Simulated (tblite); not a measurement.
**Geometry relaxation, with input and output: C3H4F4O**

C3H4F4O, SMILES COC(F)(F)C(F)F, computed with GFN2-xTB geometry optimisation, gas phase (tblite 0.8.0).

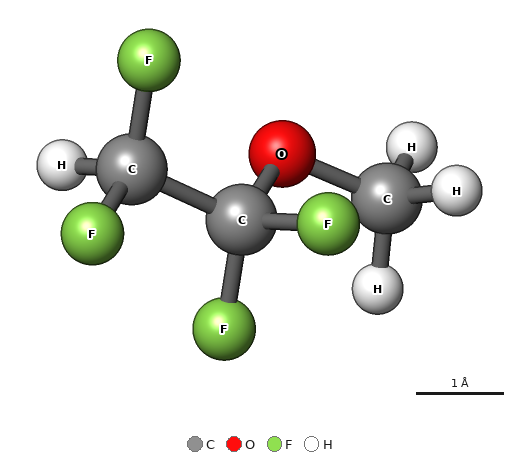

The structure as given in the input (ball-and-stick view, seen at a tilt). Bond lengths as drawn: C–C 1.52 Å, C–F 1.35 to 1.37 Å, C–H 1.10 Å and C–O 1.41 to 1.44 Å.

Input
```
{"job": {"xc": "GFN2-xTB", "basis": "xTB", "kind": "relax"}, "charge": 0, "multiplicity": 1}
C     -1.900100     0.221900     0.014300
O     -0.597400     0.646400     0.333800
C      0.388800    -0.311500    -0.091000
F      0.130200    -1.465400     0.552900
F      0.189400    -0.546000    -1.408900
C      1.802300     0.162800     0.190600
F      2.104800     1.300300    -0.503100
F      2.727000    -0.763300    -0.189400
H     -2.138300    -0.739900     0.483000
H     -2.613000     0.971000     0.403400
H     -2.041200     0.159100    -1.071100
H      1.948700     0.364000     1.259500
```

The first line tells a small driver script what to run in tblite; the rest is the geometry in Å.

Launched with:
```bash
OMP_NUM_THREADS=1 python <driver script> task.json out
```

The program's output
```
step      E/eV     max force
  0    -855.79287    2.925
  1    -855.96826    0.888
  2    -855.98766    0.346
  3    -855.99549    0.315
  4    -856.02251    0.295
  5    -856.02551    0.181
  6    -856.02939    0.136
  7    -856.03083    0.113
  8    -856.03252    0.136
  9    -856.03351    0.141
 10    -856.03502    0.131
 11    -856.03673    0.123
 12    -856.03886    0.134
 13    -856.04105    0.123
 14    -856.04299    0.110
 15    -856.04424    0.098
 16    -856.04478    0.047
 17    -856.04499    0.039
 18    -856.04499    0.040
 19    -856.04507    0.036
 20    -856.04531    0.025
 21    -856.04535    0.023
 22    -856.04552    0.027
 23    -856.04557    0.028
 24    -856.04562    0.025
 25    -856.04566    0.019
 26    -856.04570    0.017
 27    -856.04572    0.011
 28    -856.04574    0.012
 29    -856.04575    0.013
 30    -856.04577    0.011
 31    -856.04578    0.012
 32    -856.04579    0.011
 33    -856.04581    0.013
 34    -856.04584    0.017
 35    -856.04589    0.022
 36    -856.04595    0.019
 37    -856.04600    0.018
 38    -856.04604    0.017
 39    -856.04607    0.014
 40    -856.04611    0.018
 41    -856.04613    0.013
 42    -856.04614    0.008
 43    -856.04615    0.008
 44    -856.04616    0.010
 45    -856.04618    0.013
 46    -856.04620    0.016
 47    -856.04623    0.015
 48    -856.04627    0.017
 49    -856.04632    0.020
 50    -856.04638    0.017
 51    -856.04641    0.013
 52    -856.04643    0.009
 53    -856.04644    0.006
 54    -856.04644    0.005
 55    -856.04644    0.004
 56    -856.04645    0.005
 57    -856.04645    0.006
 58    -856.04645    0.006
 59    -856.04646    0.006
 60    -856.04646    0.006
 61    -856.04646    0.006
 62    -856.04647    0.007
 63    -856.04647    0.007
 64    -856.04648    0.005
 65    -856.04648    0.004
 66    -856.04648    0.004
 67    -856.04648    0.004
 68    -856.04648    0.005
 69    -856.04649    0.004
 70    -856.04649    0.004
```

Trajectory as extended XYZ (Å, eV, eV/Å), 12 frames, from step=0 to step=70
```
12
Properties=species:S:1:pos:R:3:forces:R:3 step=0 energy=-855.79287
C    -1.9001    0.2219    0.0143   -1.0940   0.1040  -0.0610
O    -0.5974    0.6464    0.3338    2.1960  -1.1420  -0.3910
C     0.3888   -0.3115   -0.0910   -2.4930   1.5290   0.0590
F     0.1302   -1.4654    0.5529    0.3570  -0.2310  -0.0790
F     0.1894   -0.5460   -1.4089    0.3120  -0.2360   0.1950
C     1.8023    0.1628    0.1906    1.1000   0.5070  -0.2350
F     2.1048    1.3003   -0.5031   -0.3870  -0.6800   0.3640
F     2.7270   -0.7633   -0.1894   -0.6030   0.3090   0.1070
H    -2.1383   -0.7399    0.4830    0.0820   0.0470  -0.0850
H    -2.6130    0.9710    0.4034    0.5730  -0.1750  -0.0680
H    -2.0412    0.1591   -1.0711    0.0330  -0.0630   0.1020
H     1.9487    0.3640    1.2595   -0.0760   0.0300   0.0910
12
Properties=species:S:1:pos:R:3:forces:R:3 step=6 energy=-856.02939
C    -1.9120    0.2234    0.0112    0.0290  -0.0120  -0.0100
O    -0.5583    0.6112    0.3095    0.0050  -0.0780  -0.0310
C     0.3442   -0.2820   -0.0946    0.0830   0.0370  -0.0090
F     0.1817   -1.4864    0.5315   -0.0270  -0.1040   0.0830
F     0.2220   -0.5834   -1.4128    0.0370   0.0030  -0.0480
C     1.7869    0.1900    0.2046   -0.0010  -0.0530  -0.0350
F     2.0722    1.2984   -0.4939   -0.0360   0.0710   0.0460
F     2.6461   -0.7632   -0.1923    0.0740  -0.0150   0.0100
H    -2.1322   -0.7399    0.4754   -0.0430   0.0400   0.0230
H    -2.5408    1.0034    0.4255    0.0140   0.0330   0.0160
H    -2.0442    0.1515   -1.0694   -0.0630   0.0380   0.0070
H     1.9356    0.3763    1.2795   -0.0720   0.0400  -0.0530
12
Properties=species:S:1:pos:R:3:forces:R:3 step=12 energy=-856.03886
C    -1.9100    0.2272    0.0112   -0.0640   0.0350   0.0220
O    -0.5492    0.5870    0.2965    0.0450  -0.0110  -0.0720
C     0.3540   -0.3048   -0.1068   -0.0080  -0.1000   0.0120
F     0.1924   -1.5087    0.5346   -0.0070   0.0210  -0.0870
F     0.2476   -0.6070   -1.4257   -0.0610  -0.0520   0.0230
C     1.7835    0.1835    0.2003    0.0660   0.0910   0.0210
F     2.0495    1.3120   -0.4759   -0.0120   0.0140  -0.0850
F     2.6712   -0.7464   -0.1879    0.0210   0.0600   0.0340
H    -2.1557   -0.7241    0.4843   -0.0040  -0.0230  -0.0020
H    -2.5090    1.0242    0.4371   -0.0200   0.0530   0.0300
H    -2.0753    0.1675   -1.0654    0.0320  -0.0090  -0.0030
H     1.9023    0.3889    1.2716    0.0120  -0.0790   0.1070
12
Properties=species:S:1:pos:R:3:forces:R:3 step=19 energy=-856.04507
C    -1.9143    0.2359    0.0147    0.0160   0.0060  -0.0030
O    -0.5405    0.5694    0.2764    0.0060   0.0080   0.0080
C     0.3610   -0.3291   -0.1188   -0.0120  -0.0040  -0.0050
F     0.1997   -1.5295    0.5217   -0.0010  -0.0020   0.0010
F     0.2555   -0.6419   -1.4347   -0.0170  -0.0030  -0.0060
C     1.7835    0.1885    0.2028   -0.0170  -0.0110  -0.0080
F     2.0279    1.3207   -0.4762   -0.0300   0.0050   0.0190
F     2.7027   -0.7137   -0.1752    0.0050   0.0040   0.0190
H    -2.1748   -0.7114    0.4902    0.0210   0.0110   0.0010
H    -2.4868    1.0491    0.4511    0.0070  -0.0050  -0.0040
H    -2.0941    0.1791   -1.0598    0.0120  -0.0050  -0.0020
H     1.8815    0.3823    1.2817    0.0090  -0.0040  -0.0210
12
Properties=species:S:1:pos:R:3:forces:R:3 step=25 energy=-856.04566
C    -1.9097    0.2378    0.0142    0.0050  -0.0010   0.0010
O    -0.5368    0.5712    0.2771   -0.0020   0.0020   0.0100
C     0.3597   -0.3316   -0.1194   -0.0070   0.0000   0.0030
F     0.1959   -1.5314    0.5213   -0.0030   0.0000   0.0030
F     0.2469   -0.6438   -1.4350    0.0130  -0.0040   0.0030
C     1.7812    0.1867    0.2024   -0.0130  -0.0060  -0.0030
F     2.0162    1.3228   -0.4735    0.0040  -0.0070   0.0060
F     2.7053   -0.7108   -0.1740    0.0040   0.0170  -0.0080
H    -2.1661   -0.7095    0.4915   -0.0040   0.0050  -0.0010
H    -2.4845    1.0500    0.4489    0.0060  -0.0010  -0.0060
H    -2.0867    0.1779   -1.0607    0.0020   0.0000   0.0040
H     1.8798    0.3799    1.2812   -0.0060  -0.0040  -0.0120
12
Properties=species:S:1:pos:R:3:forces:R:3 step=31 energy=-856.04578
C    -1.9082    0.2384    0.0144   -0.0020   0.0000   0.0000
O    -0.5357    0.5707    0.2788   -0.0010   0.0030  -0.0060
C     0.3593   -0.3332   -0.1188   -0.0010   0.0000  -0.0010
F     0.1933   -1.5321    0.5228    0.0080  -0.0040  -0.0010
F     0.2477   -0.6457   -1.4342   -0.0040  -0.0050  -0.0010
C     1.7800    0.1859    0.2014    0.0030   0.0010   0.0040
F     2.0129    1.3239   -0.4719   -0.0050   0.0030   0.0010
F     2.7073   -0.7069   -0.1773    0.0010   0.0000  -0.0060
H    -2.1659   -0.7081    0.4922   -0.0070   0.0010   0.0020
H    -2.4830    1.0514    0.4471    0.0020   0.0030  -0.0020
H    -2.0836    0.1774   -1.0606    0.0000   0.0000  -0.0010
H     1.8771    0.3774    1.2801    0.0070  -0.0020   0.0100
12
Properties=species:S:1:pos:R:3:forces:R:3 step=38 energy=-856.04604
C    -1.9080    0.2405    0.0129   -0.0040   0.0020  -0.0050
O    -0.5343    0.5660    0.2782   -0.0020  -0.0070   0.0090
C     0.3603   -0.3391   -0.1172    0.0010  -0.0040   0.0050
F     0.1976   -1.5361    0.5285   -0.0040  -0.0060   0.0060
F     0.2486   -0.6576   -1.4313   -0.0040   0.0060   0.0040
C     1.7793    0.1855    0.2016    0.0060   0.0050  -0.0020
F     1.9974    1.3334   -0.4598    0.0070   0.0080   0.0000
F     2.7120   -0.6943   -0.1935   -0.0010  -0.0030  -0.0060
H    -2.1778   -0.6999    0.4964    0.0170  -0.0010   0.0000
H    -2.4772    1.0612    0.4384   -0.0020   0.0070  -0.0070
H    -2.0788    0.1742   -1.0622   -0.0140  -0.0040  -0.0060
H     1.8821    0.3654    1.2820    0.0010  -0.0040   0.0020
12
Properties=species:S:1:pos:R:3:forces:R:3 step=44 energy=-856.04616
C    -1.9084    0.2417    0.0112    0.0020  -0.0020   0.0000
O    -0.5344    0.5636    0.2793    0.0020   0.0020  -0.0010
C     0.3606   -0.3417   -0.1150    0.0030   0.0040   0.0000
F     0.1995   -1.5386    0.5323   -0.0010   0.0100   0.0010
F     0.2477   -0.6616   -1.4285    0.0000   0.0010   0.0030
C     1.7799    0.1857    0.2016   -0.0060  -0.0030   0.0010
F     1.9921    1.3387   -0.4533    0.0030  -0.0060   0.0060
F     2.7135   -0.6891   -0.2029   -0.0060   0.0040  -0.0010
H    -2.1796   -0.6964    0.4981    0.0000   0.0010   0.0000
H    -2.4752    1.0666    0.4320   -0.0040  -0.0040  -0.0010
H    -2.0799    0.1716   -1.0639    0.0040  -0.0030   0.0010
H     1.8855    0.3588    1.2830    0.0050  -0.0050  -0.0070
12
Properties=species:S:1:pos:R:3:forces:R:3 step=50 energy=-856.04638
C    -1.9078    0.2421    0.0079   -0.0060   0.0020  -0.0030
O    -0.5350    0.5671    0.2791   -0.0090   0.0080  -0.0030
C     0.3600   -0.3401   -0.1102   -0.0120   0.0010   0.0000
F     0.1994   -1.5320    0.5459   -0.0070  -0.0140  -0.0020
F     0.2445   -0.6679   -1.4213    0.0050  -0.0080  -0.0040
C     1.7803    0.1842    0.2012    0.0100   0.0100  -0.0010
F     1.9844    1.3499   -0.4325    0.0040   0.0150  -0.0080
F     2.7109   -0.6803   -0.2309    0.0000  -0.0080  -0.0030
H    -2.1821   -0.6905    0.5037    0.0040   0.0040   0.0060
H    -2.4778    1.0720    0.4143    0.0010  -0.0030   0.0080
H    -2.0743    0.1589   -1.0670    0.0080  -0.0020  -0.0050
H     1.8987    0.3360    1.2839    0.0010  -0.0030   0.0130
12
Properties=species:S:1:pos:R:3:forces:R:3 step=57 energy=-856.04645
C    -1.9083    0.2420    0.0070    0.0000   0.0000   0.0010
O    -0.5359    0.5695    0.2776    0.0010  -0.0010  -0.0020
C     0.3591   -0.3385   -0.1092    0.0000  -0.0010  -0.0030
F     0.1972   -1.5303    0.5477   -0.0020   0.0010   0.0030
F     0.2451   -0.6695   -1.4199    0.0020   0.0010  -0.0060
C     1.7809    0.1847    0.2013    0.0010   0.0010   0.0020
F     1.9852    1.3529   -0.4281   -0.0010  -0.0010  -0.0010
F     2.7087   -0.6801   -0.2369    0.0000   0.0010   0.0000
H    -2.1808   -0.6894    0.5061    0.0010   0.0010   0.0000
H    -2.4797    1.0716    0.4119    0.0010   0.0000   0.0000
H    -2.0726    0.1553   -1.0681   -0.0030  -0.0010   0.0020
H     1.9022    0.3314    1.2847    0.0000  -0.0020   0.0030
12
Properties=species:S:1:pos:R:3:forces:R:3 step=63 energy=-856.04647
C    -1.9082    0.2419    0.0072   -0.0020   0.0000  -0.0010
O    -0.5356    0.5707    0.2744    0.0000   0.0010   0.0000
C     0.3591   -0.3384   -0.1103    0.0020   0.0020   0.0010
F     0.1949   -1.5293    0.5478    0.0020   0.0020  -0.0040
F     0.2475   -0.6699   -1.4212   -0.0010  -0.0010   0.0040
C     1.7808    0.1845    0.2019    0.0010   0.0000  -0.0010
F     1.9848    1.3534   -0.4263    0.0010  -0.0030   0.0020
F     2.7084   -0.6799   -0.2376    0.0010   0.0030   0.0030
H    -2.1789   -0.6889    0.5081    0.0000   0.0010   0.0020
H    -2.4795    1.0718    0.4117    0.0010   0.0010   0.0020
H    -2.0749    0.1535   -1.0673   -0.0010  -0.0020  -0.0020
H     1.9026    0.3300    1.2857   -0.0030  -0.0040  -0.0050
12
Properties=species:S:1:pos:R:3:forces:R:3 step=70 energy=-856.04649
C    -1.9082    0.2422    0.0066    0.0000  -0.0010   0.0020
O    -0.5353    0.5721    0.2711    0.0000   0.0010  -0.0010
C     0.3594   -0.3382   -0.1111   -0.0010  -0.0010   0.0000
F     0.1940   -1.5277    0.5491    0.0010  -0.0010   0.0000
F     0.2481   -0.6728   -1.4213    0.0000   0.0010  -0.0010
C     1.7810    0.1841    0.2020   -0.0020   0.0000  -0.0010
F     1.9838    1.3563   -0.4202    0.0010   0.0030  -0.0010
F     2.7095   -0.6768   -0.2422    0.0010  -0.0030   0.0000
H    -2.1785   -0.6862    0.5120    0.0000  -0.0030   0.0020
H    -2.4787    1.0736    0.4091    0.0000   0.0030  -0.0020
H    -2.0768    0.1490   -1.0672    0.0010   0.0010   0.0000
H     1.9029    0.3237    1.2863   -0.0010   0.0000   0.0020
```

Key numbers

| quantity | value |
| --- | --- |
| outcome | converged |
| total energy | −856.0465 eV |
| hardware | 1 CPU thread, shared host |
| peak memory | 0.18 GiB |

Run time: the GFN2-xTB geometry optimisation behind this (12 atoms in its input) took 0.38 s of wall time on one thread of Intel Xeon Platinum 8223CL. The machine was shared, so the time is rough.
